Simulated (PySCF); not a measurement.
**OCS (carbonyl sulfide) at 6 levels**

We compute a comparison of 6 runs (B3LYP/STO-3G, M06-2X/STO-3G, UPBE0/STO-3G, wB97X-V/STO-3G, UMP2/STO-3G, CCSD(T)/STO-3G) of OCS (carbonyl sulfide). 

The calculation is run with PySCF 2.14.0.

9 further runs of the same task are left out: 5 that didn't finish, 4 set aside as unsound or not needed.

**1. The molecule**

OCS has 3 atoms, charge 0, and is taken as a singlet. SMILES: `O=C=S`. The C2–S3 distance was set to 4.307 Å, away from the relaxed value. At this shape a bond of the SMILES string is far longer than usual.

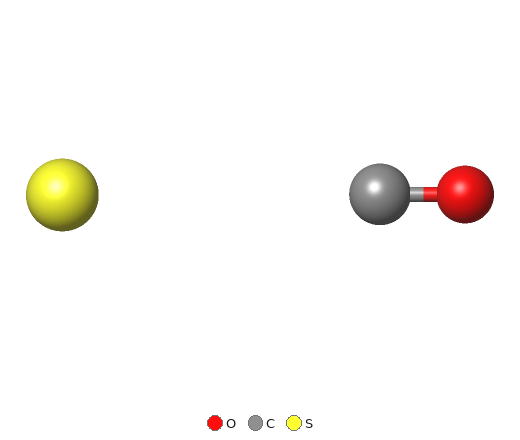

The structure, seen from a chosen angle (oxygen red, carbon grey, sulfur yellow).

**2. The energy at B3LYP/STO-3G (run 1)**

Contents of job.py:

```python
from pyscf import gto, dft

mol = gto.M(
    atom='O 2.903389 2.150179 1.832824; C 2.078439 1.533799 1.311614; S -1.010430 -0.748980 -0.637910',
    basis='sto-3g',
    max_memory=1860,
    verbose=4,
    spin=0,
    charge=0,
)

calc0 = dft.RKS(mol, xc='b3lyp')
calc0.grids.level = 5
calc0.conv_tol = 1e-10
calc0.kernel()
if not calc0.converged:
    calc0 = calc0.newton().run(calc0.mo_coeff, calc0.mo_occ)

e_final = calc0.e_tot
print('E = %.10f Eh' % e_final)
```

On the command line:

```console
$ OMP_NUM_THREADS=1 python job.py
```

What it wrote:

```text
PySCF version 2.14.0

[... 50 lines left out ...]
WARN: HOMO -0.216321599432497 == LUMO -0.216321542998263
[... 20 lines left out ...]
converged SCF energy = -505.364209492583
E = -505.3642094926 Eh
```

It took 1.9 s on 1 thread of Arm Neoverse V2, shared host; peak memory 0.19 GiB.

**3. A single-point energy at M06-2X/STO-3G (run 2)**

Contents of input.py:

```python
from pyscf import gto, dft

mol = gto.M(
    atom='''
O      5.486610     4.063249     3.463535
C      3.927680     2.898460     2.478591
S     -1.909436    -1.415367    -1.205475
''',
    unit='bohr',
    basis='sto-3g',
    charge=0,
    spin=0,
    verbose=3,
    max_memory=1860,
)

mf = dft.RKS(mol, xc='m06-2x')
mf.conv_tol = 1e-10
mf.grids.level = 5
mf.kernel()
if not mf.converged:
    mf = mf.newton().run(mf.mo_coeff, mf.mo_occ)

e_tot = mf.e_tot
print('E(%s) = %.9f' % ('M06-2X', e_tot))
```

On the command line:

```console
$ OMP_NUM_THREADS=1 python input.py
```

What it wrote:

```text
converged SCF energy = -505.391838092171
E(M06-2X) = -505.391838092
```

Wall time 2.5 s (1 thread of Arm Neoverse V2, shared host); peak memory 0.2 GiB.

Runs 3 to 5 aren't shown in full; the table further down has their settings and results.

**4. The energy at CCSD(T)/STO-3G (run 6)**

Contents of input.py:

```python
from pyscf import gto, cc

mol = gto.Mole()
mol.atom = '''
O      5.486610     4.063249     3.463535
C      3.927680     2.898460     2.478591
S     -1.909436    -1.415367    -1.205475
'''
mol.verbose = 3
mol.charge = 0
mol.max_memory = 1860
mol.unit = 'bohr'
mol.basis = 'sto-3g'
mol.build()

mf = mol.RHF()
mf.conv_tol = 1e-10
mf.kernel()
if not mf.converged:
    mf = mf.newton().run(mf.mo_coeff, mf.mo_occ)

mycc = cc.CCSD(mf, frozen=7)
mycc.kernel()
e_t = mycc.ccsd_t()
e_final = mycc.e_tot + e_t
print(f'total energy: {e_final:.8f} hartree')
```

On the command line:

```console
$ OMP_NUM_THREADS=1 python input.py
```

What it wrote:

```text
converged SCF energy = -504.25749746607
E(CCSD) = -504.4250573452896  E_corr = -0.1675598792192982
CCSD(T) correction = -0.00802004132649633
total energy: -504.43307739 hartree
```

It took 0.66 s on 1 thread of Arm Neoverse V2, shared host; peak memory 0.12 GiB.

**5. All runs side by side**

```
run           level  follow instability  nlc grid  energy (Eh)  dipole moment (D) of the reference  HOMO energy (eV)  LUMO energy (eV)  wall time
  1    B3LYP/STO-3G                   –         –  -505.364209                                0.45             -2.36             -1.43      1.9 s
  2   M06-2X/STO-3G                   –         –  -505.391838                                0.38             -4.05              0.32      2.5 s
  3    UPBE0/STO-3G                 yes         –  -505.187890                                0.47             -2.71              0.44       20 s
  4  wB97X-V/STO-3G                   –         1  -505.305172                                0.43             -5.27              1.56       11 s
  5     UMP2/STO-3G                 yes         –  -504.458447                                0.12             -6.40              6.20     0.64 s
  6  CCSD(T)/STO-3G                   –         –  -504.433077                                0.09             -6.39              4.42     0.66 s
```

**6. Results**

| quantity | value |
| --- | --- |
| run 6: total energy | -504.43308 Eh |
| run 6: dipole moment (Hartree–Fock density) | 0.09 D |
| run 6: HOMO energy (Hartree–Fock orbitals) | -6.39 eV |
| run 6: LUMO energy (Hartree–Fock orbitals) | 4.42 eV |
| run 6: HOMO–LUMO gap (Hartree–Fock orbitals) | 10.80 eV |
| run 6: correlation energy (7 core orbitals frozen) | -175.6 mEh |
| run 6: (T) correction | -8.02 mEh |
| run 6: T1 diagnostic | 0.018 |

Over runs 1, 2, 3, 4 the dipole moment (its size) runs from 0.38 D (M06-2X/STO-3G) to 0.47 D (UPBE0/STO-3G). Over runs 1, 2, 3, 4 the HOMO–LUMO gap runs from 0.93 eV (B3LYP/STO-3G) to 6.83 eV (wB97X-V/STO-3G). Totals of different functionals can't be ranked against each other. In runs 1, 2, 3, 4, 5, 6 the basis is minimal, so the values are rough. In runs 1, 2, 4, 6 a closed-shell determinant meets a far-stretched bond, which it describes badly. Spin contamination of the reference: run 5 ⟨S²⟩ = 1.00, run 3 ⟨S²⟩ = 1.00. Where it is this large, the reference is a mixture of spin states, and values that rest on it are in doubt. All runs together took 37 s, the longest 20 s.
